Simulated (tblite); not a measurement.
**Run report: C$_{4}$H$_{5}$F$_{3}$O$_{2}$, geometry relaxation**

The run: geometry relaxation of C$_{4}$H$_{5}$F$_{3}$O$_{2}$. Method and program: GFN2-xTB geometry optimisation, gas phase (tblite 0.8.0).

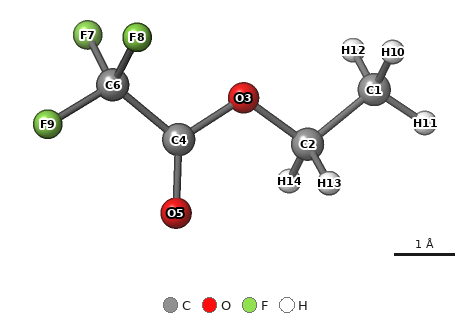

The starting structure (ball-and-stick view, seen at a tilt; atoms are numbered from 1 in the order of the input). Bond lengths as drawn: C–C 1.52 Å, C–F 1.36 to 1.37 Å, C–H 1.08 to 1.12 Å and C–O 1.24 to 1.41 Å.

Summary

- outcome: converged
- total energy: −910.1172 eV
- hardware: 1 CPU thread, shared host
- peak memory: 0.18 GiB

Input file
```
{"job": {"xc": "GFN2-xTB", "basis": "xTB", "kind": "relax"}, "charge": 0, "multiplicity": 1}
C      2.332100     0.320900    -0.014300
C      1.096300    -0.466300     0.393100
O     -0.051100     0.188100    -0.109600
C     -1.249000    -0.415900     0.182000
O     -1.332500    -1.458600     0.855800
C     -2.427000     0.354900    -0.403700
F     -2.344700     0.459800    -1.763100
F     -2.480900     1.638300     0.075700
F     -3.626700    -0.213900    -0.129500
H      2.263600     1.345900     0.376900
H      3.235900    -0.146600     0.357000
H      2.378400     0.394500    -1.102700
H      1.039500    -0.516100     1.506100
H      1.165300    -1.485400    -0.011100
```

The first line tells a small driver script what to run in tblite; the rest is the geometry in Å.

Run as:
```bash
OMP_NUM_THREADS=1 python <driver script> task.json out
```

What the program printed
```
step      E/eV     max force
  0    -909.84534    3.703
  1    -910.00934    4.210
  2    -910.08392    1.287
  3    -910.09875    0.346
  4    -910.10260    0.204
  5    -910.10703    0.310
  6    -910.10984    0.208
  7    -910.11138    0.092
  8    -910.11220    0.071
  9    -910.11262    0.057
 10    -910.11289    0.040
 11    -910.11289    0.040
 12    -910.11301    0.036
 13    -910.11320    0.074
 14    -910.11332    0.047
 15    -910.11355    0.076
 16    -910.11390    0.095
 17    -910.11417    0.074
 18    -910.11457    0.051
 19    -910.11502    0.092
 20    -910.11549    0.096
 21    -910.11588    0.072
 22    -910.11614    0.056
 23    -910.11630    0.051
 24    -910.11642    0.039
 25    -910.11657    0.053
 26    -910.11676    0.053
 27    -910.11693    0.039
 28    -910.11702    0.020
 29    -910.11706    0.018
 30    -910.11709    0.017
 31    -910.11713    0.021
 32    -910.11716    0.014
 33    -910.11717    0.006
 34    -910.11717    0.005
 35    -910.11717    0.005
 36    -910.11717    0.003
```

Trajectory as extended XYZ (Å, eV, eV/Å), 8 of the 12 frames kept, from step=0 to step=36
```
14
Properties=species:S:1:pos:R:3:forces:R:3 step=0 energy=-909.84534
C     2.3321    0.3209   -0.0143   -0.2740   0.6580  -0.2270
C     1.0963   -0.4663    0.3931    0.7630  -0.1930   0.6760
O    -0.0511    0.1881   -0.1096   -2.3280  -0.7430   0.2120
C    -1.2490   -0.4159    0.1820    2.0440  -2.2770   1.7190
O    -1.3325   -1.4586    0.8558   -0.0460   3.0860  -2.0460
C    -2.4270    0.3549   -0.4037   -1.0830   0.8670  -0.5550
F    -2.3447    0.4598   -1.7631    0.0110  -0.1240   1.0780
F    -2.4809    1.6383    0.0757    0.1050  -1.1260  -0.3670
F    -3.6267   -0.2139   -0.1295    1.0550   0.3940  -0.1610
H     2.2636    1.3459    0.3769    0.0770  -0.3540  -0.0660
H     3.2359   -0.1466    0.3570   -0.0550  -0.0690   0.0390
H     2.3784    0.3945   -1.1027    0.0560  -0.0710   0.1390
H     1.0395   -0.5161    1.5061   -0.1110  -0.1060  -0.5680
H     1.1653   -1.4854   -0.0111   -0.2150   0.0580   0.1280
14
Properties=species:S:1:pos:R:3:forces:R:3 step=6 energy=-910.10984
C     2.3218    0.3401   -0.0233   -0.0280  -0.0030  -0.0020
C     1.1112   -0.4650    0.3997   -0.0550  -0.0110  -0.0010
O    -0.0860    0.1674   -0.1029    0.0020   0.0510  -0.0280
C    -1.2169   -0.4256    0.1945    0.0240   0.0720  -0.0650
O    -1.3603   -1.4253    0.8300   -0.0700  -0.1650   0.1050
C    -2.4208    0.3650   -0.4077   -0.0290   0.0560  -0.0340
F    -2.3370    0.4550   -1.7390    0.0890  -0.0070  -0.0680
F    -2.4735    1.6126    0.0696    0.0700   0.0840   0.0420
F    -3.5859   -0.2115   -0.1266    0.0380  -0.0970   0.0630
H     2.2680    1.3463    0.3799   -0.0160   0.0350  -0.0210
H     3.2177   -0.1435    0.3547    0.0010  -0.0040   0.0070
H     2.3813    0.3922   -1.1057   -0.0150   0.0370  -0.0280
H     1.0304   -0.5258    1.4883   -0.0070  -0.0020   0.0460
H     1.1494   -1.4823    0.0012   -0.0070  -0.0460  -0.0160
14
Properties=species:S:1:pos:R:3:forces:R:3 step=9 energy=-910.11262
C     2.3180    0.3423   -0.0251   -0.0070  -0.0140   0.0060
C     1.1080   -0.4653    0.3992    0.0030  -0.0170   0.0120
O    -0.0870    0.1674   -0.1032   -0.0170  -0.0300   0.0210
C    -1.2170   -0.4265    0.1944   -0.0310  -0.0350   0.0220
O    -1.3706   -1.4275    0.8304    0.0320   0.0400  -0.0250
C    -2.4167    0.3682   -0.4089    0.0140  -0.0030   0.0060
F    -2.3275    0.4542   -1.7413    0.0220   0.0200   0.0150
F    -2.4660    1.6163    0.0719    0.0220  -0.0020  -0.0240
F    -3.5750   -0.2195   -0.1205    0.0150   0.0080  -0.0050
H     2.2669    1.3500    0.3784   -0.0330  -0.0140  -0.0330
H     3.2129   -0.1425    0.3544    0.0040   0.0060  -0.0040
H     2.3801    0.3953   -1.1086   -0.0300   0.0250   0.0170
H     1.0278   -0.5278    1.4892    0.0010   0.0150   0.0060
H     1.1454   -1.4850    0.0025    0.0050   0.0020  -0.0150
14
Properties=species:S:1:pos:R:3:forces:R:3 step=16 energy=-910.11390
C     2.3136    0.3406   -0.0250   -0.0030   0.0230  -0.0130
C     1.1077   -0.4696    0.4019    0.0080  -0.0030   0.0020
O    -0.0863    0.1639   -0.0999   -0.0330  -0.0320   0.0200
C    -1.2161   -0.4307    0.1982   -0.0060   0.0760  -0.0570
O    -1.3682   -1.4312    0.8323   -0.0060  -0.0480   0.0330
C    -2.4117    0.3683   -0.4081    0.0040   0.0160  -0.0080
F    -2.3181    0.4582   -1.7399    0.0270  -0.0220  -0.0070
F    -2.4575    1.6181    0.0679    0.0220   0.0020   0.0250
F    -3.5733   -0.2144   -0.1238    0.0070   0.0050  -0.0030
H     2.2534    1.3492    0.3728   -0.0060   0.0110   0.0190
H     3.2129   -0.1386    0.3517   -0.0070   0.0210  -0.0130
H     2.3681    0.3998   -1.1079   -0.0070  -0.0160  -0.0160
H     1.0283   -0.5268    1.4922    0.0050  -0.0230  -0.0030
H     1.1466   -1.4873    0.0006   -0.0020  -0.0100   0.0210
14
Properties=species:S:1:pos:R:3:forces:R:3 step=19 energy=-910.11502
C     2.3059    0.3429   -0.0275   -0.0180   0.0150  -0.0080
C     1.1082   -0.4758    0.4056    0.0000   0.0040  -0.0030
O    -0.0863    0.1576   -0.0942    0.0080  -0.0080  -0.0020
C    -1.2158   -0.4355    0.2016   -0.0350  -0.0390   0.0290
O    -1.3664   -1.4379    0.8361   -0.0380   0.0690  -0.0480
C    -2.4049    0.3711   -0.4086    0.0210  -0.0170   0.0090
F    -2.3001    0.4593   -1.7404    0.0040  -0.0160   0.0230
F    -2.4417    1.6216    0.0680    0.0070  -0.0330   0.0070
F    -3.5718   -0.2041   -0.1305    0.0120   0.0280  -0.0150
H     2.2324    1.3509    0.3701    0.0260   0.0050   0.0150
H     3.2117   -0.1280    0.3446   -0.0130   0.0400  -0.0220
H     2.3493    0.4018   -1.1112    0.0150  -0.0150  -0.0040
H     1.0306   -0.5311    1.4965    0.0130  -0.0360  -0.0170
H     1.1482   -1.4932    0.0025   -0.0020   0.0030   0.0370
14
Properties=species:S:1:pos:R:3:forces:R:3 step=26 energy=-910.11676
C     2.2938    0.3491   -0.0322    0.0140   0.0120  -0.0050
C     1.1095   -0.4840    0.4111    0.0170  -0.0070   0.0060
O    -0.0871    0.1447   -0.0850   -0.0250  -0.0380   0.0280
C    -1.2190   -0.4450    0.2086   -0.0480  -0.0030  -0.0100
O    -1.3840   -1.4461    0.8398    0.0190   0.0080   0.0000
C    -2.3942    0.3721   -0.4087   -0.0080   0.0170  -0.0110
F    -2.2743    0.4591   -1.7389   -0.0050  -0.0040  -0.0060
F    -2.4168    1.6219    0.0694   -0.0030   0.0060   0.0060
F    -3.5729   -0.1839   -0.1438    0.0090   0.0030  -0.0030
H     2.2127    1.3565    0.3652   -0.0010   0.0090   0.0060
H     3.2120   -0.1026    0.3298    0.0060  -0.0100   0.0040
H     2.3277    0.4056   -1.1162    0.0020  -0.0040  -0.0090
H     1.0389   -0.5455    1.5018    0.0080   0.0070   0.0000
H     1.1529   -1.5023    0.0117    0.0140   0.0040  -0.0060
14
Properties=species:S:1:pos:R:3:forces:R:3 step=29 energy=-910.11706
C     2.2934    0.3509   -0.0332   -0.0070   0.0020  -0.0010
C     1.1115   -0.4862    0.4130   -0.0030   0.0030  -0.0020
O    -0.0893    0.1385   -0.0806    0.0030   0.0040  -0.0020
C    -1.2232   -0.4487    0.2101    0.0050  -0.0070   0.0070
O    -1.3903   -1.4490    0.8416   -0.0030  -0.0020   0.0000
C    -2.3938    0.3734   -0.4098    0.0030  -0.0010   0.0010
F    -2.2706    0.4599   -1.7397   -0.0070   0.0020  -0.0010
F    -2.4123    1.6229    0.0696   -0.0060   0.0000  -0.0020
F    -3.5744   -0.1792   -0.1471   -0.0030   0.0080  -0.0050
H     2.2105    1.3589    0.3631   -0.0040  -0.0020   0.0100
H     3.2142   -0.0980    0.3272   -0.0120  -0.0050  -0.0020
H     2.3246    0.4075   -1.1175    0.0020  -0.0100  -0.0020
H     1.0425   -0.5475    1.5038    0.0130   0.0040  -0.0010
H     1.1566   -1.5040    0.0123    0.0180   0.0030   0.0000
14
Properties=species:S:1:pos:R:3:forces:R:3 step=36 energy=-910.11717
C     2.2922    0.3519   -0.0339    0.0000   0.0000   0.0000
C     1.1122   -0.4866    0.4134   -0.0010   0.0000   0.0000
O    -0.0897    0.1364   -0.0791    0.0000  -0.0010  -0.0010
C    -1.2241   -0.4502    0.2112   -0.0020  -0.0020   0.0000
O    -1.3930   -1.4504    0.8423    0.0010   0.0020  -0.0020
C    -2.3938    0.3738   -0.4100    0.0010   0.0000   0.0000
F    -2.2698    0.4606   -1.7399    0.0000  -0.0010   0.0000
F    -2.4113    1.6233    0.0692   -0.0010   0.0000   0.0010
F    -3.5759   -0.1763   -0.1491    0.0020   0.0010   0.0000
H     2.2085    1.3593    0.3637    0.0000   0.0010   0.0000
H     3.2125   -0.0977    0.3263    0.0000  -0.0010   0.0010
H     2.3234    0.4070   -1.1182    0.0000   0.0010  -0.0010
H     1.0466   -0.5474    1.5043    0.0010   0.0000   0.0000
H     1.1615   -1.5040    0.0125    0.0000  -0.0010   0.0010
```

Timing: the GFN2-xTB geometry optimisation behind this (14 atoms in its input) took 0.49 s (wall time) on one thread of Intel Xeon Platinum 8259CL. The machine was shared with other jobs, which can slow a run.
